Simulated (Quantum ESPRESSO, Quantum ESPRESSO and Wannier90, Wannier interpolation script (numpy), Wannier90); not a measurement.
# Berry curvature and Hall response of 1T MoBr2 monolayer

Wanted: a Wannier model of 1T MoBr2 monolayer with spin–orbit coupling, checked against the run, and its Hall response.

Program: Quantum ESPRESSO and Wannier90. Level of theory: PBE, plane waves, spinors with spin–orbit coupling; Wannier interpolation. Results are calculated unless marked as measured.

### 1. Starting point

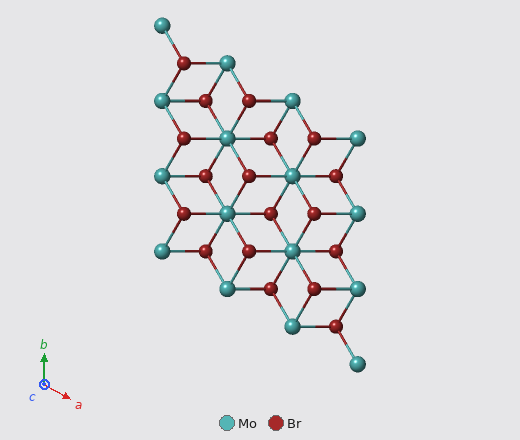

The starting structure, seen from above (molybdenum teal, bromine red). 3×3×1 cells are drawn. Some periodic images of atoms are drawn too.

The cell holds 3 atoms: 1 Mo and 2 Br. Cell: a = 3.759 Å, b = 3.759 Å, c = 16.160 Å, α = 90.0°, β = 90.0°, γ = 120.0°. own sheet built from covalent radii, 13 A of vacuum; start for a relaxation. Vacuum lies along c.

 

### 2. Coarse relaxation

The built sheet is only a guess, so atoms and in-plane cell are relaxed first, cheaply: no spin–orbit coupling and a coarse mesh. The height of the cell is held.

relax.in reads:

```
&control
  calculation = 'vc-relax', prefix = 'w', outdir = './tmp', pseudo_dir = './pseudo', forc_conv_thr = 2e-03, etot_conv_thr = 1e-5, nstep = 45
/
&system
  ibrav = 0, nat = 3, ntyp = 2
  ecutwfc = 72
  occupations = 'smearing', smearing = 'fd', degauss = 0.003675
  nspin = 2
  starting_magnetization(1) = 0.214
/
&electrons
  conv_thr = 1e-09, mixing_beta = 0.4, electron_maxstep = 100
/
&ions
/
&cell
  cell_dofree = '2Dxy', press_conv_thr = 2.0
/
CELL_PARAMETERS angstrom
 3.7592800000 0.0000000000 0.0000000000
 -1.8796400000 3.2556320000 0.0000000000
 0.0000000000 0.0000000000 16.1600000000
ATOMIC_SPECIES
 Mo 1.0 Mo.upf
 Br 1.0 Br.upf
ATOMIC_POSITIONS crystal
 Mo 0.0000000000 0.0000000000 0.5000000000
 Br 0.3333333300 0.6666666700 0.5978343400
 Br 0.6666666700 0.3333333300 0.4021656600
K_POINTS automatic
 5 5 1 0 0 0
```

On the command line:

```console
$ OMP_NUM_THREADS=1 mpirun -n 4 pw.x -nk 4 -in relax.in > relax.out
```

The log of the run:

```text
[excerpt: banner, timings and solver notes left out]
Program PWSCF v.7.5 starts
     bravais-lattice index     =            0
     lattice parameter (alat)  =       7.1040  a.u.
     unit-cell volume          =    1334.6824 (a.u.)^3
     number of atoms/cell      =            3
     number of atomic types    =            2
     number of electrons       =        28.00
     number of Kohn-Sham states=           18
[...]
Called by *egterg:
     Called by h_psi:
                                        0.00s GPU  (     916 calls)
     General routines
     Parallel routines
=------------------------------------------------------------------------------=
   JOB DONE.
=------------------------------------------------------------------------------=
=------------------------------------------------------------------------------=
   JOB DONE.
=------------------------------------------------------------------------------=
[key lines of the parts left out:]
!    total energy              =    -203.49863652 Ry
total magnetization       =     2.00 Bohr mag/cell
the Fermi energy is     1.2596 ev
convergence has been achieved in  15 iterations
```

Wall time 2.1 min (4 MPI ranks of Arm Neoverse V1, shared host); 8.2 min of CPU time.

Over 6 geometries the lattice constant goes from 3.759 to 3.725 Å and the thickness between the outer atoms from 3.16 to 3.07 Å; the total force ends at 0.0014 eV/Å.

### 3. Relaxation

A finer mesh and a tighter force limit finish the relaxation; a new start also renews the basis for the changed cell.

relax.in reads:

```
&control
  calculation = 'vc-relax', prefix = 'w', outdir = './tmp', pseudo_dir = './pseudo', forc_conv_thr = 4e-04, etot_conv_thr = 1e-5, nstep = 45
/
&system
  ibrav = 0, nat = 3, ntyp = 2
  ecutwfc = 72
  occupations = 'smearing', smearing = 'fd', degauss = 0.003675
  nspin = 2
  starting_magnetization(1) = 0.214
/
&electrons
  conv_thr = 1e-09, mixing_beta = 0.4, electron_maxstep = 100
/
&ions
/
&cell
  cell_dofree = '2Dxy', press_conv_thr = 0.5
/
CELL_PARAMETERS angstrom
 3.7248268994 0.0000000000 0.0000000000
 -1.8624134497 3.2257947196 0.0000000000
 0.0000000000 0.0000000000 16.1600000000
ATOMIC_SPECIES
 Mo 1.0 Mo.upf
 Br 1.0 Br.upf
ATOMIC_POSITIONS crystal
 Mo -0.0000000000 0.0000000000 0.5000000000
 Br 0.3333333333 0.6666666667 0.5949732458
 Br 0.6666666667 0.3333333333 0.4050267542
K_POINTS automatic
 7 7 1 0 0 0
```

The log of the run:

```text
[excerpt: banner, timings and solver notes left out]
[banner, memory and clock lines left out]
     bravais-lattice index     =            0
     lattice parameter (alat)  =       7.0389  a.u.
     unit-cell volume          =    1310.3303 (a.u.)^3
     number of atoms/cell      =            3
     number of atomic types    =            2
     number of electrons       =        28.00
[...]
-0.00000336   0.00000000  -0.00000000           -0.49        0.00       -0.00
  -0.00000000  -0.00000336  -0.00000000           -0.00       -0.49       -0.00
   0.00000000   0.00000000  -0.00000138            0.00        0.00       -0.20
     XML data file, charge density, pseudopotentials, collected wavefunctions
                                        0.00s GPU  (    1078 calls)
                                        0.00s GPU  (    1078 calls)
[key lines of the parts left out:]
!    total energy              =    -203.50050725 Ry
total magnetization       =     2.00 Bohr mag/cell
the Fermi energy is     1.2529 ev
convergence has been achieved in  16 iterations
```

It took 2.3 min on 4 MPI ranks; 9.1 min of CPU time.

Over 6 geometries the lattice constant goes from 3.725 to 3.721 Å and the thickness between the outer atoms from 3.07 to 3.08 Å; the total force ends at 0.014 eV/Å.

### 4. SCF on spinors

Without spin–orbit coupling the anomalous Hall conductivity of a collinear magnet vanishes, so the run uses two-component states. It also sets the energy scale for the windows of the Wannier step. With the coupling on, the direction of the moments lowers the symmetry and decides which components may be finite.

Starting order: parallel moments, majority spin along (0.00, 0.00, 1.00).

scf.in reads:

```
&control
  calculation = 'scf', prefix = 'w', outdir = './tmp', pseudo_dir = './pseudo'
/
&system
  ibrav = 0, nat = 3, ntyp = 2
  ecutwfc = 68
  occupations = 'smearing', smearing = 'fd', degauss = 0.003675
  nbnd = 39
  noncolin = .true., lspinorb = .true.
  starting_magnetization(1) = 0.214, angle1(1) = 0.0000, angle2(1) = 0.0000
/
&electrons
  conv_thr = 1e-09, mixing_beta = 0.4, mixing_mode = 'plain', electron_maxstep = 100
/
CELL_PARAMETERS angstrom
 3.72128675 0.00000000 0.00000000
 -1.86064338 3.22272886 0.00000000
 0.00000000 0.00000000 16.16000000
ATOMIC_SPECIES
 Mo 1.0 Mo.upf
 Br 1.0 Br.upf
ATOMIC_POSITIONS crystal
 Mo 0.00000000 0.00000000 0.50000000
 Br 0.33333333 0.66666667 0.59517616
 Br 0.66666667 0.33333333 0.40482384
K_POINTS automatic
 7 7 1 0 0 0
```

On the command line:

```console
$ OMP_NUM_THREADS=1 mpirun -n 4 pw.x -nk 4 -in scf.in > scf.out
```

The log of the run:

```text
[excerpt: banner, timings and solver notes left out]
[banner, memory and clock lines left out]
     bravais-lattice index     =            0
     lattice parameter (alat)  =       7.0322  a.u.
     unit-cell volume          =    1307.8407 (a.u.)^3
     number of atoms/cell      =            3
     number of atomic types    =            2
     number of electrons       =        28.00
     number of Kohn-Sham states=           39
     kinetic-energy cutoff     =      68.0000  Ry
     charge density cutoff     =     272.0000  Ry
     scf convergence threshold =      1.0E-09
     mixing beta               =       0.4000
     number of iterations used =            8  plain     mixing
     Exchange-correlation= PBE
                           (   1   4   3   4   0   0   0)
     Noncollinear calculation with spin-orbit
     celldm(1)=   7.032213  celldm(2)=   0.000000  celldm(3)=   0.000000
     celldm(4)=   0.000000  celldm(5)=   0.000000  celldm(6)=   0.000000
     crystal axes: (cart. coord. in units of alat)
               a(1) = (   1.000000   0.000000   0.000000 )
               a(2) = (  -0.500000   0.866025   0.000000 )
               a(3) = (   0.000000   0.000000   4.342584 )
     reciprocal axes: (cart. coord. in units 2 pi/alat)
               b(1) = (  1.000000  0.577350 -0.000000 )
               b(2) = (  0.000000  1.154701  0.000000 )
               b(3) = (  0.000000 -0.000000  0.230278 )
     PseudoPot. # 1 for Mo read from file:
     ./pseudo/Mo.upf
     Pseudo is Norm-conserving + core correction, Zval = 14.0
     Generated using ONCVPSP code by D. R. Hamann
     PseudoPot. # 2 for Br read from file:
     ./pseudo/Br.upf
     Pseudo is Norm-conserving + core correction, Zval =  7.0
     Generated using ONCVPSP code by D. R. Hamann
     atomic species   valence    mass     pseudopotential
     Mo               14.00     1.00000     Mo( 1.00)
     Br                7.00     1.00000     Br( 1.00)
     12 Sym. Ops., with inversion, found
   Cartesian axes
     site n.     atom                  positions (alat units)
         1        Mo     tau(   1) = (   0.0000000   0.0000000   2.1712920  )
         2        Br     tau(   2) = (  -0.0000000   0.5773503   2.5846024  )
         3        Br     tau(   3) = (   0.5000000   0.2886751   1.7579815  )
     number of k points=     8  Fermi-Dirac smearing, width (Ry)=  0.0037
                       cart. coord. in units 2pi/alat
        k(    1) = (   0.0000000   0.0000000   0.0000000), wk =   0.0204082
[... cut ...]
    -0.6438   0.4623   0.5250   0.6925   1.9336   2.0764   2.1482   2.4137
     2.7368   2.9744   5.0664   5.2211   5.4917   5.6677   5.8958
          k = 0.0000 0.4949 0.0000 ( 12404 PWs)   bands (ev):
   -60.5281 -59.3690 -36.1554 -35.7112 -33.9843 -33.3369 -33.0615 -32.6571
   -15.6331 -15.6049 -15.4902 -15.4673  -5.8815  -5.6675  -5.0021  -4.9044
    -4.3121  -4.1993  -3.9867  -3.8973  -3.5690  -3.5029  -3.1004  -3.0539
    -0.8627   0.2780   0.6588   0.8995   2.2808   2.5026   2.6162   2.9198
     3.1762   3.5673   4.9156   5.1331   5.1868   5.4789   6.7285
          k = 0.1429 0.2474 0.0000 ( 12377 PWs)   bands (ev):
   -60.5302 -59.3711 -36.1410 -35.7079 -33.9602 -33.3263 -33.0646 -32.6324
   -15.9054 -15.8696 -15.5982 -15.5763  -5.1883  -4.9923  -4.8628  -4.7008
    -4.3121  -4.1524  -3.8711  -3.6941  -3.3012  -3.1762  -2.8227  -2.7894
    -0.1959   0.0183   0.6738   1.1598   1.2049   2.0774   2.0810   2.1695
     2.6644   2.7116   4.8797   5.0176   5.4516   5.5583   5.8899
          k = 0.1429 0.4124 0.0000 ( 12384 PWs)   bands (ev):
   -60.5285 -59.3694 -36.1529 -35.7106 -33.9804 -33.3348 -33.0621 -32.6535
   -15.6508 -15.6220 -15.5396 -15.5161  -5.4729  -5.2780  -5.0306  -4.8833
    -4.3446  -4.2468  -4.0623  -3.9731  -3.7195  -3.6091  -3.2565  -3.1825
    -0.3538   0.3929   0.8110   0.8962   1.7750   2.1630   2.4521   2.7332
     2.7672   3.3554   5.6709   5.8617   5.8912   6.2040   6.2733
          k = 0.1429 0.5774 0.0000 ( 12386 PWs)   bands (ev):
   -60.5277 -59.3686 -36.1582 -35.7118 -33.9893 -33.3385 -33.0610 -32.6627
   -15.5757 -15.5490 -15.4675 -15.4444  -5.8101  -5.6086  -5.0036  -4.9011
    -4.2758  -4.2249  -3.9947  -3.9360  -3.8619  -3.7839  -3.4827  -3.4286
    -0.4558   0.6508   0.7068   0.8319   2.2225   2.3577   2.4485   2.9596
     2.9961   3.6430   5.4009   5.6062   5.7830   5.8760   7.3598
          k = 0.2857 0.4949 0.0000 ( 12365 PWs)   bands (ev):
   -60.5275 -59.3684 -36.1593 -35.7121 -33.9915 -33.3390 -33.0608 -32.6656
   -15.5110 -15.4984 -15.4863 -15.4732  -5.4188  -5.2520  -5.0359  -4.8824
    -4.6657  -4.5196  -4.1595  -4.0467  -3.9898  -3.8572  -3.6804  -3.5874
     0.0725   0.4190   0.7293   1.5358   1.7017   2.2659   2.3020   2.7974
     2.8540   3.4236   6.1167   6.5561   6.6483   6.8149   6.8533
     the Fermi energy is     1.2592 ev
!    total energy              =    -203.49720966 Ry
     estimated scf accuracy    <          9.2E-10 Ry
     smearing contrib. (-TS)   =      -0.00069721 Ry
     internal energy E=F+TS    =    -203.49651245 Ry
     The total energy is F=E-TS. E is the sum of the following terms:
     one-electron contribution =    -693.74958161 Ry
     hartree contribution      =     348.90097334 Ry
     xc contribution           =     -41.39776004 Ry
     ewald contribution        =     182.74985587 Ry
     total magnetization       =    -0.00    -0.00     1.99 Bohr mag/cell
     absolute magnetization    =     2.04 Bohr mag/cell
     convergence has been achieved in  12 iterations
     XML data file, charge density, pseudopotentials, collected wavefunctions
                                        0.00s GPU  (     141 calls)
                                        0.00s GPU  (     141 calls)
```

Run time: 58 s. Hardware: 4 MPI ranks; 3.9 min of CPU time.

This step gave:

| Item | Value |
| --- | --- |
| Fermi energy | 1.259 eV |
| magnetization | 0, 0, 1.99 μB |
| absolute magnetization | 2.04 μB |

Spin moment in the sphere by atom:

```tsv
atom	x (μB)	y (μB)	z (μB)	size
Mo1	0.00	0.00	1.54	1.54
Br2	0.00	0.00	0.02	0.02
Br3	0.00	0.00	0.02	0.02
```

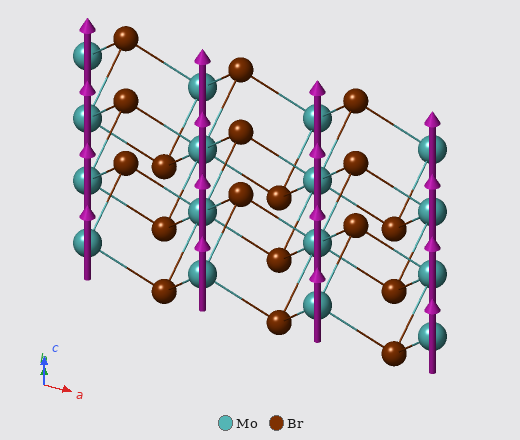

Spin moment in the sphere as arrows, the longest 1.54 μB. 3×3×1 cells are drawn. Some periodic images of atoms are drawn too.

The run ends ferromagnetic, in the typed pattern.

### 5. Reference path

A path that lies mostly off the mesh serves as the test of the interpolation.

bands.in reads:

```
&control
  calculation = 'bands', prefix = 'w', outdir = './tmp', pseudo_dir = './pseudo', verbosity = 'low'
/
&system
  ibrav = 0, nat = 3, ntyp = 2
  ecutwfc = 68
  occupations = 'smearing', smearing = 'fd', degauss = 0.003675
  nbnd = 39
  noncolin = .true., lspinorb = .true.
  starting_magnetization(1) = 0.214, angle1(1) = 0.0000, angle2(1) = 0.0000
/
&electrons
  conv_thr = 1e-09, mixing_beta = 0.4, mixing_mode = 'plain', electron_maxstep = 100, diago_full_acc = .true.
/
CELL_PARAMETERS angstrom
 3.72128675 0.00000000 0.00000000
 -1.86064338 3.22272886 0.00000000
 0.00000000 0.00000000 16.16000000
ATOMIC_SPECIES
 Mo 1.0 Mo.upf
 Br 1.0 Br.upf
ATOMIC_POSITIONS crystal
 Mo 0.00000000 0.00000000 0.50000000
 Br 0.33333333 0.66666667 0.59517616
 Br 0.66666667 0.33333333 0.40482384
K_POINTS crystal_b
4
 0.00000000 0.00000000 0.00000000 10
 0.50000000 -0.00000000 0.00000000 10
 0.33333333 0.33333333 0.00000000 10
 0.00000000 0.00000000 0.00000000 10
```

On the command line:

```console
$ OMP_NUM_THREADS=1 mpirun -n 4 pw.x -nk 4 -in bands.in > bands.out
```

The log of the run:

```text
[excerpt: banner, timings and solver notes left out]
[banner, memory and clock lines left out]
     bravais-lattice index     =            0
     lattice parameter (alat)  =       7.0322  a.u.
     unit-cell volume          =    1307.8407 (a.u.)^3
     number of atoms/cell      =            3
     number of atomic types    =            2
     number of electrons       =        28.00
     number of Kohn-Sham states=           39
     kinetic-energy cutoff     =      68.0000  Ry
     charge density cutoff     =     272.0000  Ry
     Exchange-correlation= PBE
[...]
2.8493   2.9780   3.4140   3.6239   4.5903   4.6667   4.9204
          k = 0.0000 0.0000 0.0000 ( 12363 PWs)   bands (ev):
   -60.5328 -59.3737 -36.1261 -35.7049 -33.9343 -33.3156 -33.0680 -32.6053
   -16.2264 -16.1829 -15.6533 -15.6336  -5.6797  -5.3891  -4.2378  -4.0494
    -3.9711  -3.7365  -3.2448  -3.2180  -2.4099  -2.3948  -2.1017  -2.0815
    -0.3191  -0.3102  -0.0111   0.9684   0.9785   1.3270   2.2864   2.4185
     2.9364   3.0276   3.2881   3.5047   4.4680   4.5516   4.8602
     XML data file, pseudopotentials, collected wavefunctions
                                        0.00s GPU  (     559 calls)
                                        0.00s GPU  (     559 calls)
```

It took 2.6 min on 4 MPI ranks; 10 min of CPU time.

### 6. Non-self-consistent run

This interface needs every point of a uniform mesh, without symmetry, and many empty states for the outer window.

nscf.in reads:

```
&control
  calculation = 'nscf', prefix = 'w', outdir = './tmp', pseudo_dir = './pseudo', verbosity = 'low'
/
&system
  ibrav = 0, nat = 3, ntyp = 2
  ecutwfc = 68
  occupations = 'smearing', smearing = 'fd', degauss = 0.003675
  nbnd = 102
  noncolin = .true., lspinorb = .true.
  starting_magnetization(1) = 0.214, angle1(1) = 0.0000, angle2(1) = 0.0000
  nosym = .true., noinv = .true.
/
&electrons
  conv_thr = 1e-09, mixing_beta = 0.4, mixing_mode = 'plain', electron_maxstep = 100, diago_full_acc = .true.
/
CELL_PARAMETERS angstrom
 3.72128675 0.00000000 0.00000000
 -1.86064338 3.22272886 0.00000000
 0.00000000 0.00000000 16.16000000
ATOMIC_SPECIES
 Mo 1.0 Mo.upf
 Br 1.0 Br.upf
ATOMIC_POSITIONS crystal
 Mo 0.00000000 0.00000000 0.50000000
 Br 0.33333333 0.66666667 0.59517616
 Br 0.66666667 0.33333333 0.40482384
K_POINTS crystal
16
 0.0000000000 0.0000000000 0.0000000000 0.06250000
 0.0000000000 0.2500000000 0.0000000000 0.06250000
 0.0000000000 0.5000000000 0.0000000000 0.06250000
 ... (the rest of the uniform mesh)
```

On the command line:

```console
$ OMP_NUM_THREADS=1 mpirun -n 4 pw.x -nk 4 -in nscf.in > nscf.out
```

The log of the run:

```text
[excerpt: banner, timings and solver notes left out]
[banner, memory and clock lines left out]
     bravais-lattice index     =            0
     lattice parameter (alat)  =       7.0322  a.u.
     unit-cell volume          =    1307.8407 (a.u.)^3
     number of atoms/cell      =            3
     number of atomic types    =            2
     number of electrons       =        28.00
     number of Kohn-Sham states=          102
     kinetic-energy cutoff     =      68.0000  Ry
     charge density cutoff     =     272.0000  Ry
[...]
11.9145  11.9842  12.1120  12.1930  12.5672  12.6456  12.9888  13.1533
    14.1415  14.2338  14.6103  14.7256  14.8578  14.9704  15.3235  15.4531
    15.6656  15.7804  15.8185  15.9128  16.4513  16.4826  16.5923  16.6309
    16.9101  16.9952  17.7084  17.8736  18.4125  18.5560  18.6099  18.7449
    18.9648  19.0015  19.1833  19.2062  19.7800  19.8568
     the Fermi energy is     1.4106 ev
     (compare with:     1.2592 eV, computed in scf)
     XML data file, pseudopotentials, collected wavefunctions
                                        0.00s GPU  (     252 calls)
                                        0.00s GPU  (     252 calls)
```

It took 4.7 min on 4 MPI ranks.

### 7. Overlaps, projections and spin matrices

Overlaps between neighbouring points give spreads and the position operator; the spin matrices serve the spin current.

pw2wan.in reads:

```
&inputpp
  outdir = './tmp', prefix = 'w', seedname = 'w'
  write_mmn = .true., write_amn = .true., write_spn = .true., spn_formatted = .true.
/
```

On the command line:

```console
$ OMP_NUM_THREADS=1 mpirun -n 4 pw2wannier90.x -in pw2wan.in > pw2wannier90.out
```

The log of the run:

```text
[excerpt: banner, timings and solver notes left out]
[banner, memory and clock lines left out]
     Reading nscf_save data
     ./tmp/w.save/
     IMPORTANT: XC functional enforced from input :
     Exchange-correlation= PBE
                           (   1   4   3   4   0   0   0)
     Any further DFT definition will be discarded
     Please, verify this is what you really want
     Reading collected, re-writing distributed wavefunctions
      Spin CASE ( non-collinear )
  Wannier mode is: standalone
  -----------------
  *** Reading nnkp
  -----------------
[...]
0.000000    0.000000    2.171292  2  1  1    1.000000
[... cut ...]
  *** Compute  A projections
  Number of local k points =       16
  AMN calculated
  ---------------
  *** Compute  M
  ---------------
  Number of local k points =       16
  MMN calculated
  ------------------
  *** Compute  Spin
  ------------------
  Number of local k points =       16
  SPIN calculated
  *** Orbital terms are not computed
  *** SHC terms are not computed
  ----------------
  *** Write bands
  ----------------
  *** Plot info is not printed
  *** Parity info is not printed
  ------------
  *** Stop pp
  ------------
     Internal routines:
     Internal routines:
```

Wall time 38 s (4 MPI ranks); 2.5 min of CPU time.

(Continued in part 2 of 3.)

[Logs and program files are shortened in this print: banners, set-up blocks, solver, clock and traceback lines can be left out without a mark of their own.]

[Logs are printed without paths, hosts, clocks, repeated set-up lines and the standing remarks that a program may print on its own settings, such as how far it seeks lower states.]

[Hosts, paths, dates, database ids (printed as entryN), source tags and the programs' standing remarks are cut or masked in the printed files.]

[Where a cell is said to come from a database of computed structures, the database is the Materials Project.]

[Lattice constants of own cells that a recipe calls measured were typed without a cited source.]
